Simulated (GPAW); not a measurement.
# SnS, SnSe and SnTe side by side

SnS, SnSe and SnTe in single layers of one structure, each computed with LDA in GPAW. They differ in one element alone, S, Se and Te, which stand in one column of the periodic table. Each panel has its zero at its own valence-band top.

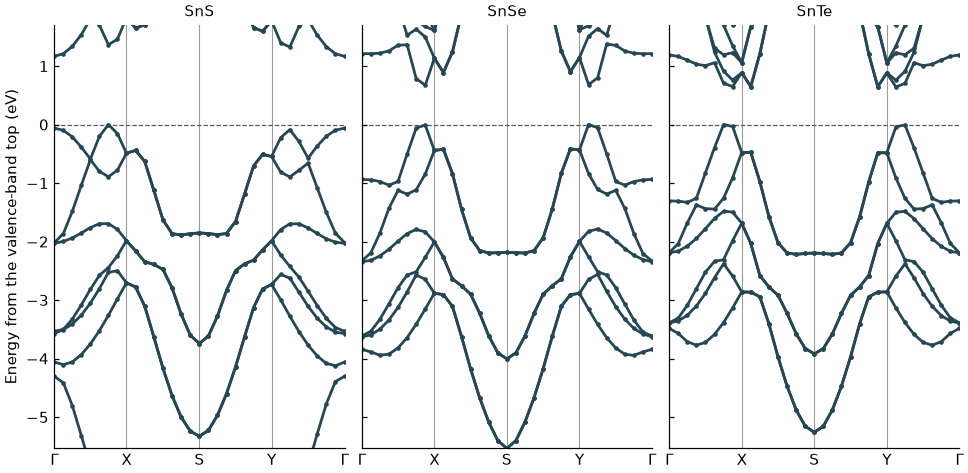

| compound | a (Å) | gap on the path (eV) | kind | valence top | conduction bottom |
| --- | --- | --- | --- | --- | --- |
| SnS | 4.02 | 1.17 | indirect | between X and Γ (about 25 % of the way from X) | Γ |
| SnSe | 4.18 | 0.67 | nearly direct | between Y and Γ (about 13 % of the way from Y) | between X and Γ (about 12 % of the way from X) |
| SnTe | 4.42 | 0.64 | indirect | between X and Γ (about 25 % of the way from X) | between Y and Γ (about 13 % of the way from Y) |

From SnS to SnTe the gap falls at each step, from 1.17 to 0.64 eV. SnS is indirect, SnSe is nearly direct and SnTe is indirect. Spin–orbit coupling is left out, which matters most for the heaviest of them.

Wall times in the study that this comes from, which may hold more runs than are used here (GPAW, LDA, 4 atoms, cutoff 450 eV), on shared hosts:

| run | formula | k-mesh | hardware | wall time |
| --- | --- | --- | --- | --- |
| SCF | SnS | 8×8×1 | 16 MPI ranks of Arm Neoverse V2 | 7.4 s |
| bands | SnS | – | 16 MPI ranks of Arm Neoverse V2 | 8.5 s |
| SCF | SnSe | 8×8×1 | 8 MPI ranks of Arm Neoverse V2 | 12 s |
| bands | SnSe | – | 8 MPI ranks of Arm Neoverse V2 | 12 s |
| SCF | SnTe | 8×8×1 | 16 MPI ranks of AMD EPYC 7R43 (Zen 3) | 13 s |
| bands | SnTe | – | 16 MPI ranks of AMD EPYC 7R43 (Zen 3) | 14 s |

Each time is that of one step. Some steps read the files of earlier runs, which need not all be listed here.
